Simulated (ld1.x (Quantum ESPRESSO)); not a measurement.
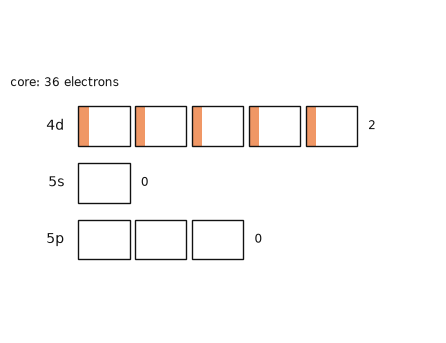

The valence shells of the reference configuration: a box for each of the 2l + 1 orbitals, shaded by the share of the shell that is filled, with the electron count at the right.

Pseudopotential generation for Zr (part 1 of 2)

- system: zirconium (Zr, Z = 40), core [Kr], reference valence 4d2 5s0 5p0 (an ion of charge +2), valence charge 4.
- method: TM potential, PBE, fully relativistic, made with ld1.x (Quantum ESPRESSO) 7.5

**Input**
```
 &input
   title='Zr', zed=40., rel=2, dft='PBE', iswitch=3,
   config='[Kr] 4d2 5s0 5p0', rel_dist='average',
   nld=5, rlderiv=3.90, eminld=-3.0, emaxld=5.0, deld=0.02
 /
 &inputp
   pseudotype=2, tm=.true., lloc=-1, rcloc=1.40,
   nlcc=.true., new_core_ps=.true., rcore=0.95,
   file_pseudopw='Zr.UPF', file_wfcaegen='ae.wfc', file_wfcncgen='nc.wfc', file_beta='beta', file_chi='chi'
 /
3
5S  1  0   0.00   0.00  2.50  2.50  0.0
5P  2  1   0.00   0.00  3.60  3.60  0.0
4D  3  2   2.00   0.00  1.80  1.80  0.0
 &test
   configts(1)='4d2 5s0 5p0'
 /
```

**Input of the test run**
```
 &input
   title='Zr', zed=40., rel=2, dft='PBE', iswitch=2,
   config='[Kr] 4d2 5s0 5p0', rel_dist='average'
 /
 &test
   file_pseudo='Zr.UPF', nconf=8,
   configts(1)='4d2 5s0 5p0',
   configts(2)='4d2 5s2 5p0',
   configts(3)='4d2 5s1 5p0',
   configts(4)='4d1 5s0 5p0',
   configts(5)='4d2 5s0 5p2',
   configts(6)='4d2 5s0 5p1',
   configts(7)='4d3 5s0 5p0',
   configts(8)='4d1 5s2 5p1'
 /
```

Hardware: 1 CPU thread, shared host.

Run as:
```bash
ld1.x < Zr.in > Zr.out
```

**Output**
```
     Program LD1 v.7.5
     --------------------------- All-electron run ----------------------------

     Zr
     dirac relativistic calculation

     atomic number is 40.00
     dft =PBE   lsd =0 sic =0 latt =0  beta=0.20 tr2=1.0E-14
     Exchange-correlation= PBE
                           (   1   4   3   4   0   0   0)
     mesh =1225 r(mesh) = 100.59681 a.u. xmin = -7.00 dx = 0.01250
     1 Ry =  13.60569312 eV, c = 137.03599908

     n l j   nl                  e(Ry)          e(Ha)          e(eV)
     Spin orbit split results
     1 0 0.5 1S 1( 2.00)     -1310.6263      -655.3131    -17831.9790
     2 0 0.5 2S 1( 2.00)      -182.4873       -91.2436     -2482.8655
     2 1 0.5 2P 1( 2.00)      -167.1356       -83.5678     -2273.9952
     2 1 1.5 2P 1( 4.00)      -160.8249       -80.4125     -2188.1344
     3 0 0.5 3S 1( 2.00)       -30.8038       -15.4019      -419.1076
     3 1 0.5 3P 1( 2.00)       -25.0891       -12.5446      -341.3549
     3 1 1.5 3P 1( 4.00)       -24.0845       -12.0422      -327.6857
     4 0 0.5 4S 1( 2.00)        -5.0685        -2.5343       -68.9606
     4 1 0.5 4P 1( 2.00)        -3.5366        -1.7683       -48.1180
     4 1 1.5 4P 1( 4.00)        -3.4058        -1.7029       -46.3383
     3 2 1.5 3D 1( 4.00)       -14.0119        -7.0059      -190.6409
     3 2 2.5 3D 1( 6.00)       -13.8283        -6.9142      -188.1439
     4 2 1.5 4D 1( 0.80)        -1.2783        -0.6391       -17.3915
     4 2 2.5 4D 1( 1.20)        -1.2668        -0.6334       -17.2362
     5 0 0.5 5S 1( 0.00)        -1.1786        -0.5893       -16.0361
     5 1 0.5 5P 1( 0.00)        -0.8686        -0.4343       -11.8178
     5 1 1.5 5P 1( 0.00)        -0.8523        -0.4261       -11.5957
     Averaged results
     1 0     1S 1( 2.00)     -1310.6263      -655.3131    -17831.9790
     2 0     2S 1( 2.00)      -182.4873       -91.2436     -2482.8655
     2 1     2P 1( 6.00)      -162.9285       -81.4642     -2216.7546
     3 0     3S 1( 2.00)       -30.8038       -15.4019      -419.1076
     3 1     3P 1( 6.00)       -24.4193       -12.2097      -332.2421
     4 0     4S 1( 2.00)        -5.0685        -2.5343       -68.9606
     4 1     4P 1( 6.00)        -3.4494        -1.7247       -46.9316
     3 2     3D 1(10.00)       -13.9017        -6.9509      -189.1427
     4 2     4D 1( 2.00)        -1.2714        -0.6357       -17.2983
     5 0     5S 1( 0.00)        -1.1786        -0.5893       -16.0361
     5 1     5P 1( 0.00)        -0.8577        -0.4289       -11.6698

     final scf error:  8.3E-15 reached in  28 iterations

     Etot =   -7196.441559 Ry,   -3598.220779 Ha,  -97912.575424 eV

     Ekin =    7437.057269 Ry,    3718.528634 Ha,  101186.318939 eV
     Encl =  -17326.995316 Ry,   -8663.497658 Ha, -235745.781013 eV
     Eh   =    2921.018997 Ry,    1460.509499 Ha,   39742.488085 eV
     Exc  =    -227.522509 Ry,    -113.761254 Ha,   -3095.601436 eV

     normalization and overlap integrals

     s(1S/1S) =  1.000000  <r> =   0.0371  <r2> =    0.0019  r(max) =   0.0241
     s(2S/2S) =  1.000000  <r> =   0.1623  <r2> =    0.0311  r(max) =   0.1368
     s(2P/2P) =  1.000000  <r> =   0.1387  <r2> =    0.0236  r(max) =   0.1066
     s(2P/2P) =  1.000000  <r> =   0.1430  <r2> =    0.0250  r(max) =   0.1107
     s(3S/3S) =  1.000000  <r> =   0.4582  <r2> =    0.2409  r(max) =   0.4060
     s(3P/3P) =  1.000000  <r> =   0.4549  <r2> =    0.2414  r(max) =   0.3960
     s(3P/3P) =  1.000000  <r> =   0.4654  <r2> =    0.2524  r(max) =   0.4060
     s(4S/4S) =  1.000000  <r> =   1.2124  <r2> =    1.6664  r(max) =   1.0764
     s(4P/4P) =  1.000000  <r> =   1.3433  <r2> =    2.0676  r(max) =   1.1602
     s(4P/4P) =  1.000000  <r> =   1.3734  <r2> =    2.1610  r(max) =   1.1896
     s(3D/3D) =  1.000000  <r> =   0.4504  <r2> =    0.2455  r(max) =   0.3451
     s(3D/3D) =  1.000000  <r> =   0.4540  <r2> =    0.2493  r(max) =   0.3495
     s(4D/4D) =  1.000000  <r> =   2.0001  <r2> =    4.7684  r(max) =   1.5467
     s(4D/4D) =  1.000000  <r> =   2.0155  <r2> =    4.8414  r(max) =   1.5662
     s(5S/5S) =  1.000000  <r> =   3.1922  <r2> =   11.4311  r(max) =   2.8537
     s(5P/5P) =  1.000000  <r> =   3.7761  <r2> =   16.0103  r(max) =   3.3995
     s(5P/5P) =  1.000000  <r> =   3.8388  <r2> =   16.5380  r(max) =   3.4422

     ------------------------ End of All-electron run ------------------------

     --------------------- Generating NC pseudopotential ---------------------

      Generating local potential from pseudized AE potential:
      Matching radius rcloc =   1.4000

      Local pseudo, rcloc= 1.400 Estimated cut-off energy=    12.22 Ry

      Computing core charge for nlcc:

       r > 0.96 : true rho core
      Core charge pseudized with two Bessel functions
      Integrated core pseudo-charge :  13.17

     Fully relativistic calculation: |psi|^2

     Wfc 5S LC norm =  0.99995826 SC norm =  0.00004074 missing  0.00000101

     Wfc 5P LC norm =  0.99996907 SC norm =  0.00003065 missing  0.00000028

     Wfc 5P LC norm =  0.99996984 SC norm =  0.00002778 missing  0.00000238

     Wfc 4D LC norm =  0.99990763 SC norm =  0.00009234 missing  0.00000003

     Wfc 4D LC norm =  0.99990893 SC norm =  0.00009073 missing  0.00000034

      Wfc   5S  rcut= 2.487  Using Troullier-Martins method

      Wfc   5P  rcut= 3.619  Using Troullier-Martins method

      Wfc   5P  rcut= 3.619  Using Troullier-Martins method

      Wfc   4D  rcut= 1.797  Using Troullier-Martins method

      Wfc   4D  rcut= 1.797  Using Troullier-Martins method

     ------------------- End of pseudopotential generation -------------------

     --------------------------- All-electron run ----------------------------

     Zr
     dirac relativistic calculation

     atomic number is 40.00
     dft =PBE   lsd =0 sic =0 latt =0  beta=0.20 tr2=1.0E-14
     Exchange-correlation= PBE
                           (   1   4   3   4   0   0   0)
     mesh =1225 r(mesh) = 100.59681 a.u. xmin = -7.00 dx = 0.01250
     1 Ry =  13.60569312 eV, c = 137.03599908

     n l j   nl                  e(Ry)          e(Ha)          e(eV)
     Spin orbit split results
     1 0 0.5 1S 1( 2.00)     -1310.6263      -655.3131    -17831.9790
     2 0 0.5 2S 1( 2.00)      -182.4873       -91.2436     -2482.8655
     2 1 0.5 2P 1( 2.00)      -167.1356       -83.5678     -2273.9952
     2 1 1.5 2P 1( 4.00)      -160.8249       -80.4125     -2188.1344
     3 0 0.5 3S 1( 2.00)       -30.8038       -15.4019      -419.1076
     3 1 0.5 3P 1( 2.00)       -25.0891       -12.5446      -341.3549
     3 1 1.5 3P 1( 4.00)       -24.0845       -12.0422      -327.6857
     4 0 0.5 4S 1( 2.00)        -5.0685        -2.5343       -68.9606
     4 1 0.5 4P 1( 2.00)        -3.5366        -1.7683       -48.1180
     4 1 1.5 4P 1( 4.00)        -3.4058        -1.7029       -46.3383
     3 2 1.5 3D 1( 4.00)       -14.0119        -7.0059      -190.6409
     3 2 2.5 3D 1( 6.00)       -13.8283        -6.9142      -188.1439
     4 2 1.5 4D 1( 0.80)        -1.2783        -0.6391       -17.3915
     4 2 2.5 4D 1( 1.20)        -1.2668        -0.6334       -17.2362
     5 0 0.5 5S 1( 0.00)        -1.1786        -0.5893       -16.0361
     5 1 0.5 5P 1( 0.00)        -0.8686        -0.4343       -11.8178
     5 1 1.5 5P 1( 0.00)        -0.8523        -0.4261       -11.5957
     Averaged results
     1 0     1S 1( 2.00)     -1310.6263      -655.3131    -17831.9790
     2 0     2S 1( 2.00)      -182.4873       -91.2436     -2482.8655
     2 1     2P 1( 6.00)      -162.9285       -81.4642     -2216.7546
     3 0     3S 1( 2.00)       -30.8038       -15.4019      -419.1076
     3 1     3P 1( 6.00)       -24.4193       -12.2097      -332.2421
     4 0     4S 1( 2.00)        -5.0685        -2.5343       -68.9606
     4 1     4P 1( 6.00)        -3.4494        -1.7247       -46.9316
     3 2     3D 1(10.00)       -13.9017        -6.9509      -189.1427
     4 2     4D 1( 2.00)        -1.2714        -0.6357       -17.2983
     5 0     5S 1( 0.00)        -1.1786        -0.5893       -16.0361
     5 1     5P 1( 0.00)        -0.8577        -0.4289       -11.6698

     final scf error:  8.3E-15 reached in  28 iterations

     Etot =   -7196.441559 Ry,   -3598.220779 Ha,  -97912.575424 eV

     Ekin =    7437.057269 Ry,    3718.528634 Ha,  101186.318939 eV
     Encl =  -17326.995316 Ry,   -8663.497658 Ha, -235745.781013 eV
     Eh   =    2921.018997 Ry,    1460.509499 Ha,   39742.488085 eV
     Exc  =    -227.522509 Ry,    -113.761254 Ha,   -3095.601436 eV

     normalization and overlap integrals

     s(1S/1S) =  1.000000  <r> =   0.0371  <r2> =    0.0019  r(max) =   0.0241
     s(2S/2S) =  1.000000  <r> =   0.1623  <r2> =    0.0311  r(max) =   0.1368
     s(2P/2P) =  1.000000  <r> =   0.1387  <r2> =    0.0236  r(max) =   0.1066
     s(2P/2P) =  1.000000  <r> =   0.1430  <r2> =    0.0250  r(max) =   0.1107
     s(3S/3S) =  1.000000  <r> =   0.4582  <r2> =    0.2409  r(max) =   0.4060
     s(3P/3P) =  1.000000  <r> =   0.4549  <r2> =    0.2414  r(max) =   0.3960
     s(3P/3P) =  1.000000  <r> =   0.4654  <r2> =    0.2524  r(max) =   0.4060
     s(4S/4S) =  1.000000  <r> =   1.2124  <r2> =    1.6664  r(max) =   1.0764
     s(4P/4P) =  1.000000  <r> =   1.3433  <r2> =    2.0676  r(max) =   1.1602
     s(4P/4P) =  1.000000  <r> =   1.3734  <r2> =    2.1610  r(max) =   1.1896
     s(3D/3D) =  1.000000  <r> =   0.4504  <r2> =    0.2455  r(max) =   0.3451
     s(3D/3D) =  1.000000  <r> =   0.4540  <r2> =    0.2493  r(max) =   0.3495
     s(4D/4D) =  1.000000  <r> =   2.0001  <r2> =    4.7684  r(max) =   1.5467
     s(4D/4D) =  1.000000  <r> =   2.0155  <r2> =    4.8414  r(max) =   1.5662
     s(5S/5S) =  1.000000  <r> =   3.1922  <r2> =   11.4311  r(max) =   2.8537
     s(5P/5P) =  1.000000  <r> =   3.7761  <r2> =   16.0103  r(max) =   3.3995
     s(5P/5P) =  1.000000  <r> =   3.8388  <r2> =   16.5380  r(max) =   3.4422

     ------------------------ End of All-electron run ------------------------

     Computing logarithmic derivative in   3.87633
     Computing logarithmic derivative in   3.87633
     Computing the partial wave expansion
     R is outside the sphere for l=    0 j= 0.50
     R is outside the sphere for l=    1 j= 0.50
     R is outside the sphere for l=    1 j= 1.50
     R is outside the sphere for l=    2 j= 1.50
     R is outside the sphere for l=    2 j= 2.50

     ---------------------- Testing the pseudopotential ----------------------

     Zr
     dirac relativistic calculation

     atomic number is 40.00   valence charge is  4.00
     dft =PBE   lsd =0 sic =0 latt =0  beta=0.20 tr2=1.0E-14
     mesh =1225 r(mesh) = 100.59681 xmin = -7.00 dx = 0.01250

     n l  j  nl             e AE (Ry)       e PS (Ry)    De AE-PS (Ry)
     3 2 1.5 4D   1( 0.80)       -1.27825       -1.27824       -0.00002
     3 2 2.5 4D   1( 1.20)       -1.26684       -1.26685        0.00001
     1 0 0.5 5S   1( 0.00)       -1.17863       -1.17863        0.00000
     2 1 0.5 5P   1( 0.00)       -0.86860       -0.86859       -0.00000
     2 1 1.5 5P   1( 0.00)       -0.85227       -0.85227        0.00000

     eps = 4.6E-15  iter =  4

     Etot =   -7196.441559 Ry,   -3598.220779 Ha,  -97912.575424 eV
     Etotps =   -24.910257 Ry,     -12.455129 Ha,    -338.921316 eV

     Ekin =       6.290617 Ry,       3.145309 Ha,      85.588209 eV
     Encl =     -10.900200 Ry,      -5.450100 Ha,    -148.304775 eV
     Ehrt =       1.800434 Ry,       0.900217 Ha,      24.496152 eV
     Ecxc =     -22.658463 Ry,     -11.329231 Ha,    -308.284094 eV
     (Ecc =     -20.645121 Ry,     -10.322561 Ha,    -280.891184 eV)
     Epseu=       0.557354 Ry,       0.278677 Ha,       7.583191 eV

     ---------------------- End of pseudopotential test ----------------------
```

**Output of the test run (extracts)**
```
     ---------------------- Testing the pseudopotential ----------------------

     Zr
     dirac relativistic calculation

     atomic number is 40.00   valence charge is  4.00
     dft =PBE   lsd =0 sic =0 latt =0  beta=0.20 tr2=1.0E-14
     mesh =1225 r(mesh) = 100.59681 xmin = -7.00 dx = 0.01250

     n l  j  nl             e AE (Ry)       e PS (Ry)    De AE-PS (Ry)
     3 2 1.5 4D   1( 0.80)       -1.27825       -1.27824       -0.00002
     3 2 2.5 4D   1( 1.20)       -1.26684       -1.26685        0.00001
     1 0 0.5 5S   1( 0.00)       -1.17863       -1.17863        0.00000
     2 1 0.5 5P   1( 0.00)       -0.86860       -0.86859       -0.00000
     2 1 1.5 5P   1( 0.00)       -0.85227       -0.85227        0.00000

     eps = 3.9E-15  iter =  4

     Etot =   -7196.441559 Ry,   -3598.220779 Ha,  -97912.575424 eV
     Etotps =   -24.910257 Ry,     -12.455129 Ha,    -338.921316 eV

     Ekin =       6.290617 Ry,       3.145309 Ha,      85.588209 eV
     Encl =     -10.900200 Ry,      -5.450100 Ha,    -148.304775 eV
     Ehrt =       1.800434 Ry,       0.900217 Ha,      24.496152 eV
     Ecxc =     -22.658463 Ry,     -11.329231 Ha,    -308.284094 eV
     (Ecc =     -20.645121 Ry,     -10.322561 Ha,    -280.891184 eV)
     Epseu=       0.557354 Ry,       0.278677 Ha,       7.583191 eV

     ---------------------- End of pseudopotential test ----------------------

     ---------------------- Testing the pseudopotential ----------------------

     Zr
     dirac relativistic calculation

     atomic number is 40.00   valence charge is  4.00
     dft =PBE   lsd =0 sic =0 latt =0  beta=0.20 tr2=1.0E-14
     mesh =1225 r(mesh) = 100.59681 xmin = -7.00 dx = 0.01250

     n l  j  nl             e AE (Ry)       e PS (Ry)    De AE-PS (Ry)
     3 2 1.5 4D   1( 0.80)       -0.27026       -0.27357        0.00331
     3 2 2.5 4D   1( 1.20)       -0.26078       -0.26400        0.00322
     1 0 0.5 5S   1( 2.00)       -0.32624       -0.32639        0.00015
     2 1 0.5 5P   1( 0.00)       -0.11290       -0.11356        0.00066
     2 1 1.5 5P   1( 0.00)       -0.10573       -0.10659        0.00086

     eps = 2.1E-16  iter =  9

     Etot =   -7197.917214 Ry,   -3598.958607 Ha,  -97932.652734 eV
     Etotps =   -26.385413 Ry,     -13.192707 Ha,    -358.991837 eV
     dEtot_ae =      -1.475655 Ry
     dEtot_ps =      -1.475156 Ry,   Delta E=      -0.000499 Ry

     Ekin =       5.833645 Ry,       2.916822 Ha,      79.370780 eV
     Encl =     -14.934253 Ry,      -7.467127 Ha,    -203.190864 eV
     Ehrt =       4.816607 Ry,       2.408304 Ha,      65.533281 eV
     Ecxc =     -23.265033 Ry,     -11.632517 Ha,    -316.536905 eV
     (Ecc =     -20.645121 Ry,     -10.322561 Ha,    -280.891184 eV)
     Epseu=       1.163621 Ry,       0.581811 Ha,      15.831872 eV

     ---------------------- End of pseudopotential test ----------------------

     ---------------------- Testing the pseudopotential ----------------------

     Zr
     dirac relativistic calculation

     atomic number is 40.00   valence charge is  4.00
     dft =PBE   lsd =0 sic =0 latt =0  beta=0.20 tr2=1.0E-14
     mesh =1225 r(mesh) = 100.59681 xmin = -7.00 dx = 0.01250

     n l  j  nl             e AE (Ry)       e PS (Ry)    De AE-PS (Ry)
     3 2 1.5 4D   1( 0.80)       -0.73989       -0.74049        0.00060
     3 2 2.5 4D   1( 1.20)       -0.72951       -0.73009        0.00058
     1 0 0.5 5S   1( 1.00)       -0.73080       -0.73043       -0.00036
     2 1 0.5 5P   1( 0.00)       -0.46813       -0.46852        0.00039
     2 1 1.5 5P   1( 0.00)       -0.45647       -0.45704        0.00058

     eps = 4.2E-16  iter =  7

     Etot =   -7197.392637 Ry,   -3598.696318 Ha,  -97925.515499 eV
     Etotps =   -25.860882 Ry,     -12.930441 Ha,    -351.855221 eV
     dEtot_ae =      -0.951078 Ry
     dEtot_ps =      -0.950624 Ry,   Delta E=      -0.000454 Ry

     Ekin =       6.078352 Ry,       3.039176 Ha,      82.700192 eV
     Encl =     -13.108401 Ry,      -6.554200 Ha,    -178.348881 eV
     Ehrt =       3.177817 Ry,       1.588909 Ha,      43.236407 eV
     Ecxc =     -22.975352 Ry,     -11.487676 Ha,    -312.595585 eV
     (Ecc =     -20.645121 Ry,     -10.322561 Ha,    -280.891184 eV)
     Epseu=       0.966702 Ry,       0.483351 Ha,      13.152646 eV

     ---------------------- End of pseudopotential test ----------------------

     ---------------------- Testing the pseudopotential ----------------------

     Zr
     dirac relativistic calculation

     atomic number is 40.00   valence charge is  4.00
     dft =PBE   lsd =0 sic =0 latt =0  beta=0.20 tr2=1.0E-14
     mesh =1225 r(mesh) = 100.59681 xmin = -7.00 dx = 0.01250

     n l  j  nl             e AE (Ry)       e PS (Ry)    De AE-PS (Ry)
     3 2 1.5 4D   1( 0.40)       -2.08080       -2.11991        0.03911  !
     3 2 2.5 4D   1( 0.60)       -2.06705       -2.10577        0.03872  !
     1 0 0.5 5S   1( 0.00)       -1.78532       -1.79949        0.01418  !
     2 1 0.5 5P   1( 0.00)       -1.40981       -1.61508        0.20527  !
     2 1 1.5 5P   1( 0.00)       -1.38662       -1.38662        0.00000

     eps = 2.2E-15  iter =  5

     Etot =   -7194.778759 Ry,   -3597.389379 Ha,  -97889.951881 eV
     Etotps =   -23.230546 Ry,     -11.615273 Ha,    -316.067679 eV
     dEtot_ae =       1.662800 Ry
     dEtot_ps =       1.679711 Ry,   Delta E=      -0.016912 Ry

     Ekin =       3.668976 Ry,       1.834488 Ha,      49.918956 eV
     Encl =      -5.993670 Ry,      -2.996835 Ha,     -81.548039 eV
     Ehrt =       0.495374 Ry,       0.247687 Ha,       6.739905 eV
     Ecxc =     -21.750257 Ry,     -10.875128 Ha,    -295.927318 eV
     (Ecc =     -20.645121 Ry,     -10.322561 Ha,    -280.891184 eV)
     Epseu=       0.349032 Ry,       0.174516 Ha,       4.748817 eV

     ---------------------- End of pseudopotential test ----------------------

     ---------------------- Testing the pseudopotential ----------------------

     Zr
     dirac relativistic calculation

     atomic number is 40.00   valence charge is  4.00
     dft =PBE   lsd =0 sic =0 latt =0  beta=0.20 tr2=1.0E-14
     mesh =1225 r(mesh) = 100.59681 xmin = -7.00 dx = 0.01250

     n l  j  nl             e AE (Ry)       e PS (Ry)    De AE-PS (Ry)
     3 2 1.5 4D   1( 0.80)       -0.41806       -0.42504        0.00698  !
     3 2 2.5 4D   1( 1.20)       -0.40774       -0.41458        0.00684  !
     1 0 0.5 5S   1( 0.00)       -0.42363       -0.42404        0.00041
     2 1 0.5 5P   1( 0.67)       -0.19216       -0.19233        0.00016
     2 1 1.5 5P   1( 1.33)       -0.18351       -0.18377        0.00026

     eps = 2.7E-15  iter =  9

     Etot =   -7197.460845 Ry,   -3598.730423 Ha,  -97926.443528 eV
     Etotps =   -25.929729 Ry,     -12.964865 Ha,    -352.791941 eV
     dEtot_ae =      -1.019287 Ry
     dEtot_ps =      -1.019472 Ry,   Delta E=       0.000185 Ry

     Ekin =       6.337833 Ry,       3.168916 Ha,      86.230608 eV
     Encl =     -14.234723 Ry,      -7.117362 Ha,    -193.673275 eV
     Ehrt =       4.298331 Ry,       2.149165 Ha,      58.481772 eV
     Ecxc =     -23.114611 Ry,     -11.557305 Ha,    -314.490304 eV
     (Ecc =     -20.645121 Ry,     -10.322561 Ha,    -280.891184 eV)
     Epseu=       0.783441 Ry,       0.391720 Ha,      10.659258 eV

     ---------------------- End of pseudopotential test ----------------------
```

(Continued in part 2.) Outcome of the run: generated, with a ghost state.

Timing: the run behind this took 1.4 s on one thread (processor not recorded).
